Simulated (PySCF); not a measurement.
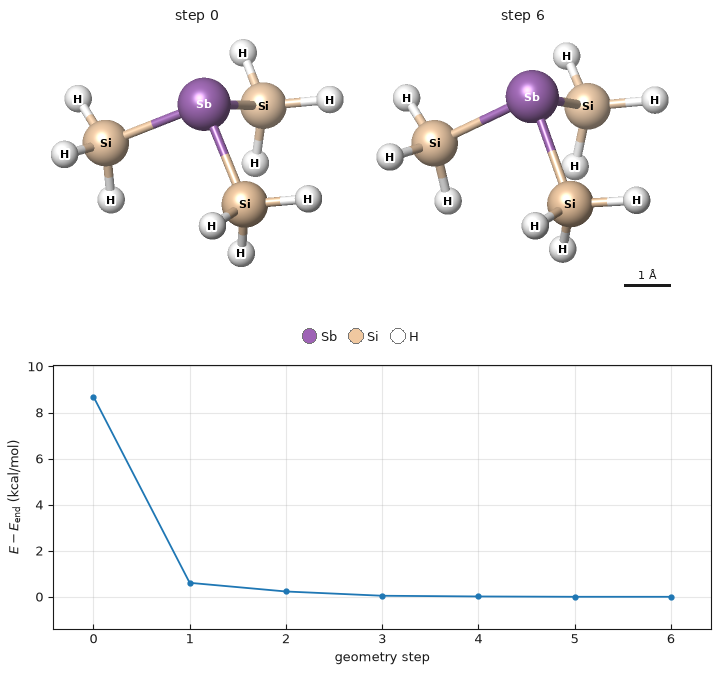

First and last geometry of a relaxation of Si3SbH9, with the history of the run. Style: ball-and-stick. Shown from a free direction.

The start comes from GFN2-xTB. Its atoms were then displaced at random by about 0.03 Å.

These are results of PBE0-D3(BJ)/def2-SVP geometry optimisation, gas phase in PySCF 2.14.0, density-fitted response routines, not measurements. 

Q: What do the curves and the structures tell?

A: It converged. The atom that moves furthest after the best rigid fit is an H atom (0.24 Å). By element the largest moves are H 0.24 Å, Sb 0.18 Å, Si 0.10 Å. Some distances before and after: H–Si 1.380 → 1.495 Å, Sb–Si 2.478 → 2.578 Å, Sb–Si 2.503 → 2.578 Å, Sb–Si 2.642 → 2.578 Å. Bond angles that change, for instance: Si–Sb–Si 97.2° → 90.6°, Si–Sb–Si 94.9° → 90.3°, H–Si–H 104.4° → 108.8°. After 6 geometry steps the energy has fallen by 8.69 kcal/mol. Cost: 62 s on 1 thread of Arm Neoverse V1, on a shared host.
